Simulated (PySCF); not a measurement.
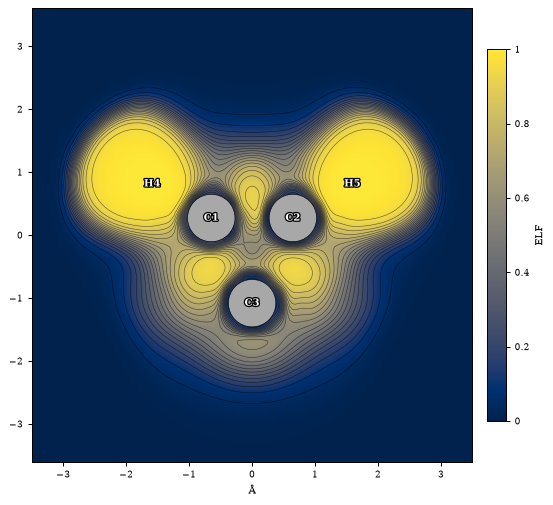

Figure. C3H4 (cyclopropene). ELF on the plane of atoms C1, C2 and C3. Grey discs cover the atomic cores.

Geometry: PBE0-D3(BJ)/def2-SVP.

Theory: PySCF, wB97X-D/def2-SVPD, SCF density, gas phase.

Input file:

```
{"job": {"kind": "uv", "xc": "wB97X-D", "basis": "def2-SVPD", "dynamic": true, "nstates": 6, "ntriplets": 0}, "charge": 0, "multiplicity": 1}
C     -0.572189     0.682893    -0.087971
C     -0.609367    -0.608394     0.024342
C      0.760874     0.001953     0.009808
H     -1.087680     1.634698    -0.185378
H     -1.178273    -1.532170     0.088725
H      1.342803     0.066271     0.943518
H      1.395600    -0.094004    -0.886023
```

Run with:

```sh
OMP_NUM_THREADS=1 python probes_run.py task.json out
```

Describe what can be read from this map.

- The section cuts through C and H sites.
- C–C (1.30 Å): the ELF peaks at about 0.85 between the atoms (a short, multiple covalent bond).
- C–H (1.09 Å): the ELF climbs to about 1 towards the hydrogen, as it does in any bond to H (an ordinary covalent bond to hydrogen).
- C–C (1.50 Å): the ELF peaks at about 0.85 between the atoms, as expected for a shared electron pair.

Cost: the TDDFT wB97X-D/def2-SVPD run behind this (7 atoms in its input) took 18 s of wall time on one thread (processor not recorded).
